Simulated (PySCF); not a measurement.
## Run report: C2H10N2Si, NMR shielding calculation

The run: NMR shielding calculation of C2H10N2Si. Method and program: GIAO LDA/def2-SVP NMR shielding, non-relativistic, gas phase (PySCF 2.14.0).

The geometry comes from this level: GFN2-xTB. It belongs to a series of runs on one base structure; here: LDA/def2-SVP; guess vsap; conv 1e-06. Figures and captions count atoms from 1; the log counts them from 0 in places.

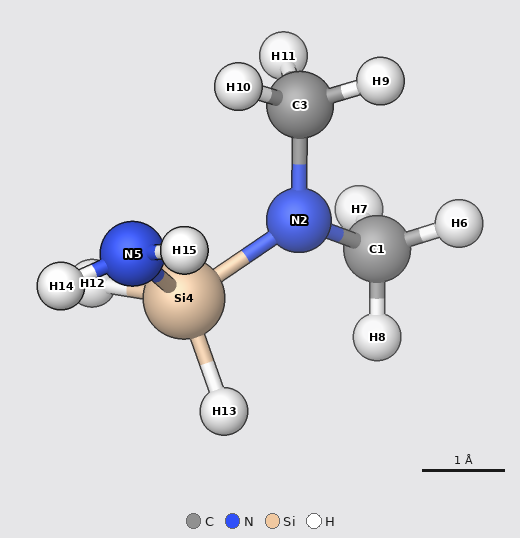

**Figure 1.** The structure as given in the input (ball-and-stick view, seen at a tilt; atoms are numbered from 1 in the order of the input). Bond lengths as drawn: C–H 1.09 to 1.10 Å, C–N 1.44 Å, H–N 1.01 Å, H–Si 1.47 Å and N–Si 1.72 to 1.73 Å.

### Input file
```
{"job": {"kind": "nmr", "xc": "LDA", "basis": "def2-SVP", "pop": false, "scf": {"guess": "vsap", "conv": 1e-06}}, "charge": 0, "multiplicity": 1}
C     -1.597249    -0.926049    -0.225694
N     -0.456982    -0.058062    -0.101944
C     -0.783925     1.172042     0.573993
Si     1.139197    -0.696798    -0.085230
N      2.160660     0.675527    -0.313419
H     -2.404912    -0.407633    -0.751954
H     -1.980362    -1.241303     0.754073
H     -1.326206    -1.814618    -0.789517
H     -1.535985     1.724216     0.000516
H      0.109327     1.781618     0.668672
H     -1.191132     0.988075     1.576567
H      1.624446    -1.283144     1.173457
H      1.131437    -1.712739    -1.147740
H      3.153683     0.519826    -0.266141
H      1.953589     1.287032    -1.087550
```

The first line tells a small driver script what to run in PySCF; the rest is the geometry in Å.

Launch command:
```bash
OMP_NUM_THREADS=1 python <driver script> task.json out
```

### Log
```
final grid: 110048 points
cycle   1  E = -467.5110300964  dE =  8.960e+00  |g| = 5.315e+00  |ddm| = 3.506e+01
cycle   2  E = -454.3703229403  dE =  1.314e+01  |g| = 7.923e+00  |ddm| = 3.572e+01
cycle   3  E = -476.9951603878  dE = -2.262e+01  |g| = 1.989e+00  |ddm| = 8.504e+00
cycle   4  E = -477.7382863233  dE = -7.431e-01  |g| = 1.314e+00  |ddm| = 4.032e+00
cycle   5  E = -478.1281024126  dE = -3.898e-01  |g| = 4.927e-01  |ddm| = 1.910e+00
cycle   6  E = -478.1717412832  dE = -4.364e-02  |g| = 2.176e-01  |ddm| = 6.319e-01
cycle   7  E = -478.1816071226  dE = -9.866e-03  |g| = 8.695e-02  |ddm| = 2.763e-01
cycle   8  E = -478.1830517313  dE = -1.445e-03  |g| = 3.914e-02  |ddm| = 9.877e-02
cycle   9  E = -478.1833751532  dE = -3.234e-04  |g| = 1.104e-02  |ddm| = 3.504e-02
cycle  10  E = -478.1834035363  dE = -2.838e-05  |g| = 1.673e-03  |ddm| = 1.481e-02
cycle  11  E = -478.1834042209  dE = -6.847e-07  |g| = 6.259e-04  |ddm| = 2.217e-03
converged SCF energy = -478.1834042209

GIAO shielding tensors (ppm)
atom      isotropic    diamagn.    paramagn.     s11        s22        s33       span
  0 C      154.031     245.713     -91.682    130.569    138.104    193.420     62.852
  1 N      246.269     316.115     -69.846    222.500    255.980    260.326     37.825
  2 C      156.149     247.082     -90.933    131.321    144.621    192.504     61.184
  3 Si     423.654     885.103    -461.448    377.549    409.241    484.173    106.624
  4 N      256.230     308.581     -52.351    219.490    262.559    286.640     67.150
  5 H       28.949      29.240      -0.291     24.760     26.448     35.639     10.879
  6 H       28.978      29.276      -0.298     24.575     26.760     35.599     11.024
  7 H       28.529      30.265      -1.737     24.256     26.853     34.477     10.220
  8 H       29.195      29.953      -0.758     25.072     26.799     35.716     10.644
  9 H       27.746      31.220      -3.474     21.804     28.942     32.492     10.687
 10 H       29.181      29.850      -0.669     25.117     26.458     35.969     10.852
 11 H       25.830      30.656      -4.826     22.460     23.550     31.480      9.020
 12 H       25.753      31.274      -5.521     22.286     24.135     30.838      8.551
 13 H       31.454      28.886       2.568     24.305     26.760     43.298     18.993
 14 H       31.422      31.093       0.328     24.211     29.008     41.046     16.836
```

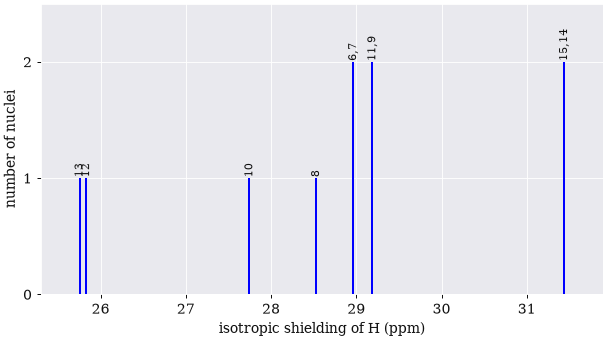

**Figure 2.** Isotropic shieldings of the hydrogen nuclei in this fixed geometry, labelled by atom number; shielding grows to the right, so chemical shift grows to the left. The least shielded is H13 (25.8 ppm), the most shielded H14 (31.5 ppm).

### Results in brief

```json
{"quantity": "outcome", "value": "converged"}
{"quantity": "total energy", "value": "−478.183404 hartree"}
{"quantity": "HOMO", "value": "−4.82 eV"}
{"quantity": "LUMO", "value": "0.29 eV"}
{"quantity": "dipole moment", "value": "0.91 D"}
{"quantity": "isotropic shielding, C", "value": "154.0 to 156.1 ppm"}
{"quantity": "isotropic shielding, N", "value": "246.3 to 256.2 ppm"}
{"quantity": "isotropic shielding, Si", "value": "423.7 ppm"}
{"quantity": "isotropic shielding, H", "value": "25.8 to 31.5 ppm"}
{"quantity": "hardware", "value": "1 CPU thread, shared host"}
{"quantity": "wall time", "value": "8.6 s"}
{"quantity": "peak memory", "value": "0.7 GiB"}
```

### Notes

Settings chosen away from the usual ones: LDA/def2-SVP; guess vsap; conv 1e-06.

Hardware: one thread of Intel Xeon 6975P-C. The machine was shared with other jobs.
